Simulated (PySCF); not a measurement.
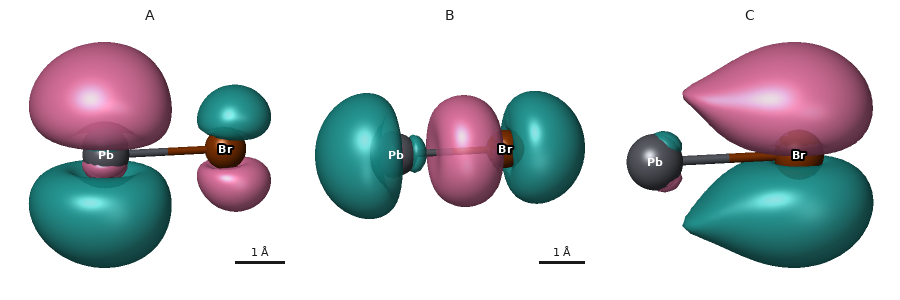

Figure. PbBr (charge +1). Three frontier orbitals, each drawn at the value that holds 80 % of its norm (teal and pink are the two phases), in no order; of a degenerate pair one member is drawn.

Core potentials replace the inner electrons of Pb.

Computed with PBE0/def2-SVP, non-relativistic Hamiltonian with scalar-relativistic core potentials where named, at a bond length of 2.521 Å in PySCF.

Label each orbital by symmetry, say whether it is occupied, and order them by energy.

Answer. Orbital B: σ, occupied, −14.37 eV; shared between the atoms (Pb 35 %, Br 65 %).
Orbital C: π, occupied, −13.86 eV; mainly on Br (90 %).
Orbital A: π, empty, −8.77 eV; mainly on Pb (90 %).
